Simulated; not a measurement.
**Band-structure calculation, with input and output: Y**

The run: band-structure calculation of Y (P6₃/mmc, 2 atoms in the cell). Method and program: DFT with PBE, PAW plane waves, no spin polarisation.

The structure is a generated one, with these elements put on the sites of a known structure type; it need not be a known phase. Figures and captions count atoms from 1; the log counts them from 0 in places.

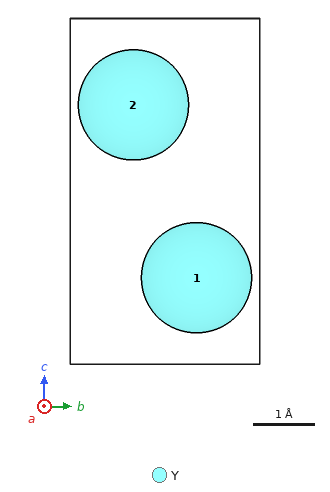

*The structure (spheres-only view of the cell of the calculation, set on other vectors, along the a axis; atoms are numbered from 1 in the order of the input).*

### Key numbers

| quantity | value |
| --- | --- |
| outcome | converged |
| space group (tolerance 0.01 Å) | P6₃/mmc (194) |
| electrons treated | 22 |
| free energy | −7697.3907 eV |
| Fermi energy | 9.662 eV |
| pressure | 1.31 GPa |
| electronic character | metal |
| largest force (length of the vector) | under 0.001 eV/Å |
| hardware | 1 thread of an x86-64 CPU, shared host |
| wall time | 26 s |
| peak memory | 0.47 GiB |

Warnings of the run: the structure was made exactly symmetric.

### Input file
```yaml
crystal:
  lattice:
    - [1.79924, 3.116372, 0.0]
    - [-1.79924, 3.116372, 0.0]
    - [0.0, 0.0, 5.693495]
  atoms:
    - { symbol: "Y", position: [0.33333, 0.33334, 0.25] }
    - { symbol: "Y", position: [0.66666, 0.66667, 0.75] }
  symmetry: { tolerance: 0.0003 }
kpoints:
  mp_grid: { grid: [11, 11, 6], shift: [0, 0, 0] }
  band_path:
    path:
      - [0.0, 0.0, 0.0]
      - [0.5, 0.0, 0.0]
      - [0.66666667, 0.33333333, 0.0]
      - [0.0, 0.0, 0.0]
      - [0.0, 0.0, 0.5]
      - [0.5, 0.0, 0.5]
      - [0.66666667, 0.33333333, 0.5]
      - [0.0, 0.0, 0.5]
      - [0.5, 0.0, 0.5]
      - [0.5, 0.0, 0.0]
      - [0.66666667, 0.33333333, 0.5]
    npoints: 6
magnetization:
  spin_polarized: false
scf:
  occupations: { method: fermi_dirac }
  lower_state_search: "off"
  max_iter: 200
hamiltonian:
  pseudopotentials: { kind: paw }
  xc: pbe
basis:
  ecutwfc: 420
  fft_grid_basis: typed
output:
  forces: true
  stress: true
  eigenvalues: true
  bader: true
  populations: true
  elf: true
  write_potential: true
  volumetric_format: npy
  dos:
    e_range: [-12, 8]
    de: 0.05
    projected: { site_lists: { "Y": ["Y"] } }
checkpoint:
  read: saved_state
```

Launch command:
```bash
dft run input.yaml --threads 1 --pin off --max-ram 2560MiB --backend cpu --events-out ev --progress --plain --runs-dir out
```

### Log
```
Warning: the atoms were moved onto the symmetric positions of the space group found under crystal.symmetry.tolerance 3.0e-4 (fractional; no operation is sought that the atoms, as they stand in a round, miss by more than twice it, and no atom is moved by as much as it), and the run uses the moved positions. Before a round's move an operation carried an atom to 1.80e-5 Å from where it should land, the largest such distance. Atom 0 (counting from 0) moved farthest, by 2.08e-5 Å; the longest move in fractions of the cell, of whichever atom, is 0.02 of the tolerance, in 1 round. To run the atoms as typed, lower crystal.symmetry.tolerance until the operations that they miss are no longer found, or set crystal.symmetry.detect: false (a key that needs symmetry detection or time reversal refuses this as the deck is read). The positions used, in the order of the run's atom list: position: [0.3333333333333333, 0.33333333333333337, 0.25]; position: [0.6666666666666666, 0.6666666666666666, 0.75]; The lattice was moved too: crystal.lattice misses the space group found at crystal.symmetry.tolerance 3.0e-4 in a digit that the deck types, which is why this is a warning: making the lattice exact moves one of its numbers by a whole unit of that number's last typed decimal, or more. The operation that it misses by the most changes a squared length by the fraction 1.72e-6. The run uses the lattice that is a stretch of the typed one, with no rotation, onto the one that keeps every operation to a double's rounding (on a very oblique basis the stretch itself rounds by more); the deck's lattice vector that moved farthest moved by 1.79e-6 Å. To run the lattice as typed, set crystal.symmetry.tolerance under 1.72e-6, the least fraction by which an operation that the lattice misses changes a squared length (the same key also sets how far an atom may lie from its image, so lowering it can lose operations that the atoms keep only within it), or set crystal.symmetry.detect: false, as for the atoms. crystal.lattice made exact, in Å and degrees: [[1.7992391065477282, 3.1163735475054977, 0.0], [-1.7992391065477282, 3.1163735475054977, 0.0], [0.0, 0.0, 5.693495]]. Pasted over the deck's crystal.lattice, beside positions in fractional coordinates, it runs the same cell (given as lengths and angles, that cell in the form's own orientation, a rigid turn of the misfit's size from the one run here, for which a checkpoint.post_process_only pass over this run's state can be refused: where this run relaxes nothing, give such a pass this deck's own crystal.lattice, as typed; behind a relaxation, as crystal.lattice, the state's own cell, identity.cell in its checkpoint.json), and a matrix so pasted ends this notice, except on a very skew basis of the lattice, where the rounding of the pasted numbers themselves can read as a misfit: the cell is then moved again, and that move is told again. The lattice as run is in this notice's lattice.as_run_ang field (Run.prep()["deck_notices"] in Python, the deck_notice line of an events file, deck_notices of dft run --dry-run=json, or deck_notices in record.json in the deck's checkpoint.write directory).
Warning: checkpoint.read: basis.xc_grid differs: saved 1, current 2 (points along each axis for each point of the dense box; where the key is left out runs that use forces, runs that use the stress, dielectric runs by a finite field, finite-displacement phonons, runs of phonons.displacement_patterns under a GGA or a meta-GGA, phonons by method: dfpt, dielectric runs by the response, runs on support functions, runs on PAW files under a meta-GGA or a hybrid on one, runs at kind: all_electron or under a hybrid on a GGA, runs under a text's formulas of a gradient, and runs on PAW files that evaluate rPW86 or Becke's exchange or LYP's correlation can take a finer level, which can go by the root key accuracy; a number is taken as typed: the saved number, typed, holds this deck to the state's level, where the deck is accepted there); the SCF iterates at this deck's level from the saved density; a trajectory continued from that state goes on on another energy surface; basis.xc_grid: 1, typed and accepted, keeps it on the saved one
Engine: dft, x86_64-unknown-linux-gnu
Pseudopotentials: kind: paw
Pseudopotential: Y, paw, valence charge 11, recommended cutoff 420 eV (normal), Y.paw
Functional definition: PBE
  parameter kappa = 0.804
  parameter beta = 0.06672455060314922
  exchange = pbe_x(kappa = kappa, mu = beta*pi^2/3)
  correlation = pbe_c(beta = beta)
Crystal: 2 atoms, lattice volume = 63.848 Å³
Basis set: ecut = 420 eV, 1231 PW (Γ), exchange–correlation on 50×50×80 points (8 copies of the dense FFT grid, shifted against one another)
Bands: 15, of which v1, the nominal top of the filled ones, is band 11 counted from 1 (10 counted from 0)
Symmetry: 24 space group operations
Space group: P63/mmc (ITA 194), of the structure as read, at distance tolerance 1.2e-3 Å
k-points: 64 of 726
Non-local potential: Y, projectors of the file, l = 0: 3, l = 1: 2, l = 2: 2, l = 3: 1
PAW form: soft (Blöchl's): semilocal exchange-correlation on the pseudo side does not see the compensation charge
PAW one-centre angular grid: Y, 590 points (default); XC on 64 Gauss nodes
Initial density: read from a saved state, or passed on in memory by an earlier SCF of this step, an earlier step, the calling program or the single point that the run made first
Initial wavefunctions: pseudopotential atomic-orbital guess
Functional: x = pbe(κ = 0.804, μ = 0.2195149727645171), c = pbe(β = 0.06672455060314922)
iter 1 solved again at ethr=2.06e-6 eV; its pass at ethr=3.10e-3 eV (dr2=4.53e-4 eV) is discarded
SCF iter   1: F=—  HF=-7697.390762 eV  |F-HF|=—  |Δ(HF+E_count)|=         —  Δρ=9.44e-4  dr2=4.84e-4  ethr=2.06e-6  ⟨swp⟩=3.0  Hψ=6654  notcnv=0
preconditioner: auto → Kerker (q_TF=auto, 2.284 Å⁻¹)  [metal: Δε(μ)=0.016 eV  Ē_g=2.572 eV  σ=0.100 eV  W_gap=0.04  n_scr=10 (ndim 8)  ℏωp=11.4 eV  f_vac=0.000  D(μ)=3.70/eV (n_scr^D=34)]
SCF iter   2: F=—  HF=-7697.390766 eV  |F-HF|=—  |Δ(HF+E_count)|=   4.00e-6  Δρ=5.39e-4  dr2=1.99e-4  ethr=2.06e-6  ⟨swp⟩=1.0  Hψ=960  notcnv=0
SCF iter   3: F=—  HF=-7697.390752 eV  |F-HF|=—  |Δ(HF+E_count)|=   1.46e-5  Δρ=9.00e-5  dr2=7.22e-6  ethr=9.06e-7  ⟨swp⟩=2.3  Hψ=1585  notcnv=0
SCF iter   4: F=—  HF=-7697.390747 eV  |F-HF|=—  |Δ(HF+E_count)|=   4.43e-6  Δρ=1.10e-5  dr2=4.59e-8  ethr=4.55e-10  ⟨swp⟩=6.3  Hψ=5785  notcnv=0
SCF iter   5: F=-7697.390748 eV  HF=-7697.390748 eV  |F-HF|=6.97e-10  |Δ(HF+E_count)|=   5.24e-8  Δρ=2.57e-6  dr2=3.02e-9  ethr=2.09e-10  ⟨swp⟩=5.0  Hψ=5333  notcnv=0
SCF 1 converged in 5 iterations: F = -7697.390748 eV  dr2 = 3.02e-9
  greatest PAW one-centre occupation: 0.994 electrons in one spin orbital (limit 2), on the Y atom at site 1 (counted from 0), in its partial waves of l = 0
```

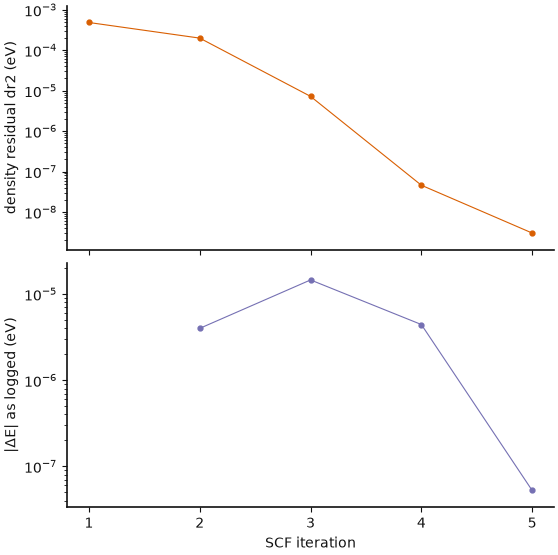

*Convergence of the self-consistent field: density residual dr2 and size of the energy change against the SCF iteration.*

The residual falls at every step.

```
NSCF: frozen V_eff on 61 k-points
SCF converged after 5 iterations
Free energy (F): -7697.390748 eV
Harris-Foulkes:  -7697.390748 eV  (|F-HF|=6.97e-10)
Internal energy: -7697.271114 eV  (E = F + TS)
E sigma→0 (E₀):  -7697.330931 eV
Entropy (-TS):   -0.119634 eV (-59.817 meV/atom)
Fermi energy:    9.662032 eV
--- Per-component energies (eV) ---
  E_band       = -235.374153
  E_kinetic    = 610.043391
  E_local      = -1207.671275  (includes V_loc(G=0)·N_el)
  E_nonlocal   = 100.402399
  E_hartree    = 382.999264
  E_xc         = -346.188355
  E_vxc        = -397.503728  (∫ρ·V_xc dr)
  E_paw        = -5650.786709  (= ΣΔE_a)
  E_vpaw       = -106.642845  (= ΣTr[D̂ρ^β])
  E_aug_tail   = 0.000007  (compensation charges beyond the density's cutoff)
  E_ewald      = -1586.069835
  E_smearing   = -0.119634  (= −TS)
  E_closure    = 0.000000  (closes the sum)
  Σ components = -7697.390748   (vs F -7697.390748, Δ=0.00e0)
--- Forces (eV/Å), atoms counted from 1 ---
  atom   1  Y      0.00000000    -0.00000000     0.00000000
  atom   2  Y     -0.00000000     0.00000000     0.00000000
  max |Σ_I F_I| component: 1.85e-17 eV/Å
--- Stress (GPa, compression-positive) ---
        1.572400      -0.000000       0.000000
       -0.000000       1.572400      -0.000000
        0.000000       0.000000       0.771930
  P = ⅓ Tr σ = 1.3056 GPa (13.056 kbar)
--- Band table (eV; the first three rows and the last of 64) ---
  k-point 0: bands = ["-32.9168", "-32.8359", "-13.2393", "-12.7124", "-12.7124", "-12.6190", "-12.6190", "-12.5939", "4.9695", "7.7626", "10.5710", "11.4527", "11.4527", "11.6896", "12.0647"]
  k-point 1: bands = ["-32.9114", "-32.8414", "-13.1984", "-12.7062", "-12.7062", "-12.6397", "-12.6253", "-12.6253", "5.1531", "7.6337", "10.4195", "11.3659", "11.3659", "11.5125", "11.9169"]
  k-point 2: bands = ["-32.8967", "-32.8563", "-13.0852", "-12.7629", "-12.6892", "-12.6892", "-12.6425", "-12.6425", "5.6703", "7.1619", "10.3236", "11.0715", "11.2960", "11.2960", "11.6220"]
  k-point 63: bands = ["-32.8302", "-32.8302", "-13.1132", "-13.1132", "-12.9398", "-12.9398", "-12.7047", "-12.7047", "8.9347", "8.9347", "9.6298", "9.6298", "10.0876", "10.0876", "12.4335"]
--- Löwdin populations: 2 sites ---
  site symbol       q [e]
     0      Y     10.9418
     1      Y     10.9418
  spilling = 0.005294 (of n_electrons = 22.000000)
--- Bader charges: 2 sites ---
  site symbol  charge [e]  shift [e] shared [e]
     0      Y      0.0710     0.0000     0.0000
     1      Y      0.0711     0.0000     0.0000
  maxima off the nuclei: 2, with 0.1421 electrons
  on the straight line to a nucleus their density falls by 2.6e-4 of itself; PAW files or a low cutoff
  can make one that falls by little (a run on other files and one at a higher cutoff tell): if they did, read the shared
  charge, to which what the maxima have on the atom's side is counted
  estimated error of the sums over rays = 3.4e-4 e
```

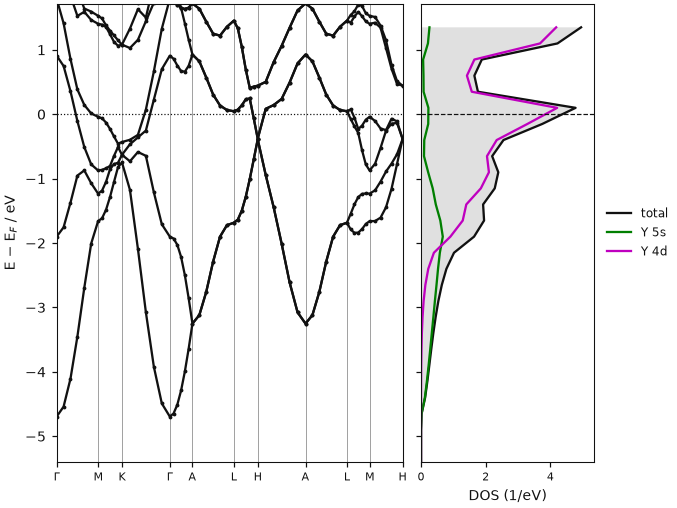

*Band structure along Γ–M–K–Γ–A–L–H–A–L–M–H and density of states (projected on Löwdin-orthogonalised atomic shells), with energies from the Fermi level.*

Bands cross the Fermi level: a metal at this level of theory.

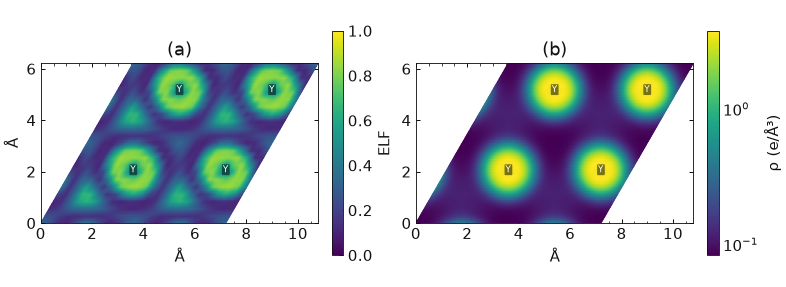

*(a) electron localisation function; (b) valence pseudo-density on the plane of lattice vectors 1 and 2 of the input at fractional height 0.750 along vector 3, 2 × 2 cells, interpolated from points about 0.3 Å apart.*

The plane passes within 0.2 Å of Y sites. The density in this plane falls to 0.083 e/Å³ at its lowest. The fields are smooth PAW fields, not the true ones close to the nuclei.
